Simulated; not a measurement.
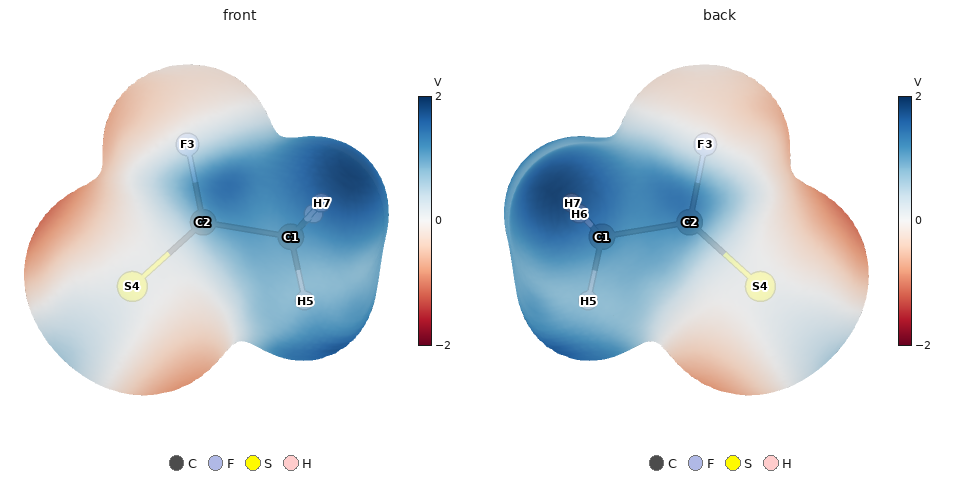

*C2H3FS (SMILES CC(F)=S). The electrostatic potential painted on the density surface at 0.004 e/bohr³, seen from the front and from behind; the colour scale runs from red (negative) to blue (positive).*

Geometry: PBE0-D3(BJ)/def2-SVP.

The calculation used an electronic-structure code, isolated molecule in a Gaussian basis; Kohn-Sham density functional theory, functional PBE0.

```yaml
atoms:
  - { symbol: C, position_ang: [-2.6158, 0.4318, -1.3386] }
  - { symbol: C, position_ang: [-1.5842, 1.4870, -1.1617] }
  - { symbol: F, position_ang: [-1.1959, 1.5462, 0.1099] }
  - { symbol: S, position_ang: [-0.9562, 2.4701, -2.2693] }
  - { symbol: H, position_ang: [-2.9452, 0.3708, -2.3804] }
  - { symbol: H, position_ang: [-2.2046, -0.5382, -1.0143] }
  - { symbol: H, position_ang: [-3.4748, 0.6481, -0.6823] }
```

**Which sites attract a positive test charge, and which a negative one?**

A positive charge is drawn to the negative regions and a negative charge to the positive ones. The most negative region (about −1.1 V) lies over S4, the most positive (about +1.9 V) over H6 and H7.

**How polar is the molecule by this calculation?**

Its dipole moment is 2.50 D.

Run time: the run behind this (7 atoms in its input) took 4.2 s on one thread of Intel Xeon 6975P-C (Granite Rapids). Command: `dft run input.yaml --threads 1 --pin off --max-ram 2610MiB --events-out events.jsonl --progress --plain --runs-dir runs`. The host was shared, and the program was a development build.
